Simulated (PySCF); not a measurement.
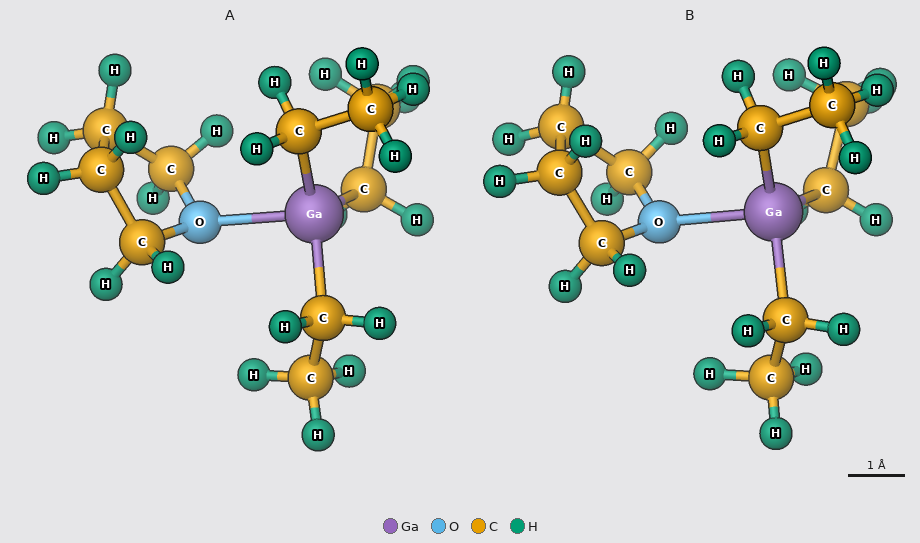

Two geometries of C10H23GaO, drawn at one scale. One is the start of a relaxation, the other its converged end. A ball-and-stick model, seen face on.

Theory: PBE0-D3(BJ)/def2-SVP geometry optimisation, gas phase (PySCF 2.14.0, density-fitted response routines). 

### Which one is relaxed?

Structure A is the relaxed one. The start comes from GFN2-xTB. Its atoms were then displaced at random by about 0.03 Å. The energy falls by 163.4 kJ/mol in 7 geometry steps. A C atom moves most after the best rigid fit: 0.17 Å. Largest moves by element: C 0.17 Å, H 0.16 Å, Ga 0.11 Å, O 0.02 Å. Some distances before and after: C–C 1.676 → 1.537 Å, C–Ga 2.113 → 2.000 Å, C–H 0.998 → 1.098 Å, C–C 1.615 → 1.526 Å. Bond angles that change, for instance: C–C–H 102.8° → 112.3°, C–C–H 105.0° → 114.0°, C–C–H 119.9° → 111.7°.

Time and hardware: the PBE0-D3(BJ)/def2-SVP geometry optimisation behind this (35 atoms in its input) needed 3.6 min on 2 threads of AMD EPYC 9R45, with a peak memory of 2.5 GiB. The host was shared, so the time is rough.
